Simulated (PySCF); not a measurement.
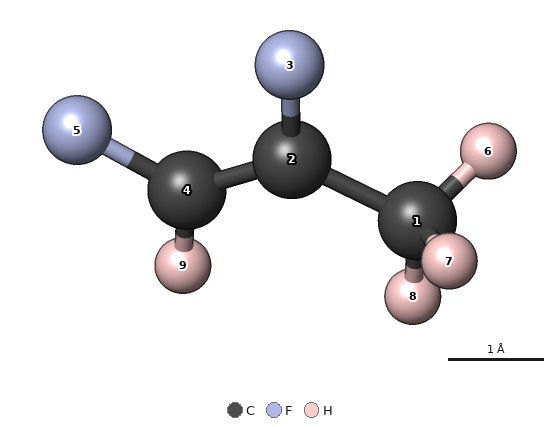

The structure as given in the input (ball-and-stick view, seen at a tilt; atoms are numbered from 1 in the order of the input).

**Single-point calculation of C$_{3}$H$_{4}$F$_{2}$**

C$_{3}$H$_{4}$F$_{2}$, multiplicity 3, computed with HF/3-21G, UHF (PySCF 2.14.0).

The geometry is that of the parent species in another charge or spin state. The geometry comes from this level: PBE0-D4/def2-TZVP.

**Input file (calc.py)**
```python
from pyscf import gto, scf

mol = gto.Mole()
mol.atom = '''
C    0.766000  -0.538500   0.678800
C    0.118800   0.302000  -0.350000
F    0.973700   0.962100  -1.142100
C   -1.184900   0.440400  -0.533100
F   -1.690600   1.221500  -1.488200
H    1.405700  -1.291600   0.210700
H    1.392600   0.072900   1.333800
H    0.016700  -1.045800   1.286400
H   -1.924000  -0.065400   0.072700
'''
mol.verbose = 3
mol.max_memory = 1860
mol.basis = '3-21g'
mol.spin = 2
mol.build()

hf = scf.UHF(mol)
hf.conv_tol = 1e-10
hf.kernel()
if not hf.converged:
    hf = hf.newton().run(hf.mo_coeff, hf.mo_occ)

energy = hf.e_tot
print('Final energy', energy)
```

Run on 1 thread of Arm Neoverse V2, 112 GiB of memory available, shared host.

Launch command:
```bash
OMP_NUM_THREADS=1 python calc.py
```

**Output**
```
WARN: HOMO 0.129348186287173 >= LUMO -0.201164979282669

converged SCF energy = -312.916488745167  <S^2> = 2.0221166  2S+1 = 3.0147084
Final energy -312.91648874516727
```

**Summary**

| quantity | value |
| --- | --- |
| outcome | converged |
| total energy | −312.916489 hartree |
| basis functions | 53 |
| ⟨S²⟩ | 2.022 |
| dipole moment | 3.09 D |
| wall time | 0.72 s |
| peak memory | 0.11 GiB |
